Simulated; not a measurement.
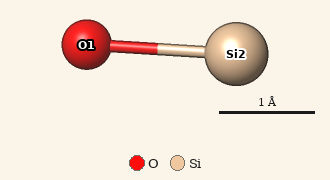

*The structure (ball-and-stick view, seen at an oblique angle; atoms are numbered from 1 in the order of the input).*

## SiO (charge −1): single-point calculation

System: SiO, charge −1, multiplicity 2.
Method: MP2/def2-TZVPP, UHF.

The geometry was optimised with r2SCAN/def2-SVP.

The input:
```yaml
crystal:
  periodic: [false, false, false]
  atoms:
    - symbol: O
      position_ang: [-0.676736, 0.244521, -0.342223]
    - symbol: Si
      position_ang: [0.676736, -0.244521, 0.342223]
basis:
  gaussian: {orbitals: def2-TZVPP}
total_charge: -1
magnetization: {spin_polarized: true, initial_magnetization: 1}
correlation: {method: mp2, frozen_orbitals: {O: 1, Si: 5}}
```

Machine: 1 thread of Arm Neoverse V2, 112 GiB of memory available, shared host.

Command:
```bash
dft run run.yaml --threads 1 --pin off --max-ram 3480MiB --events-out events.jsonl --progress --plain --runs-dir runs
```

What the program printed:
```
Functional definition: HF
  name "HF"
  exchange = exact_x
  correlation = 0
453 factors; integrals over basis functions are off by at most 1.3e-3 eV
mean field evaluation 1: about -9899.1565 eV, gradient 1.0e1 eV
mean field evaluation 2: about -9899.1693 eV, gradient 1.0e1 eV
mean field evaluation 4: about -9899.9171 eV, gradient 2.1e0 eV
mean field evaluation 8: about -9899.9668 eV, gradient 2.3e-1 eV
mean field evaluation 16: about -9897.3565 eV, gradient 2.6e0 eV
mean field evaluation 32: about -9899.9705 eV, gradient 4.3e-5 eV
mean field evaluation 64: about -9899.6832 eV, gradient 2.0e0 eV
mean field -9899.97049829 eV, -363.8172053711 hartree, gradient 5.9e-6 eV, S^2 0.772923; 9 other end points of the search recorded, 0 dependent functions left out
6 core orbitals not correlated: weight in the atoms' cores, before any rotation towards them, 1.000 or more for the frozen orbitals, at most 0.000 for the correlated occupied ones
reference -9899.97049829 eV, -363.8172053711 hartree; 6, 5 occupied and 61, 62 virtual orbitals, 453 factors
second order -9.27346831 eV of doubles, -0.00000000 eV of singles
Total energy: -9909.24396659 eV, -364.1579990455 hartree
```

Summary:

```csv
quantity,value
outcome,converged
total energy,−364.157999 hartree
SCF energy,−363.817205 hartree
MP2 energy,−364.157999 hartree
correlation energy,−0.340794 hartree
basis functions,73
⟨S²⟩,0.773
SCF solution under orbital rotations,stable
wall time,1.8 s
peak memory,0.098 GiB
```
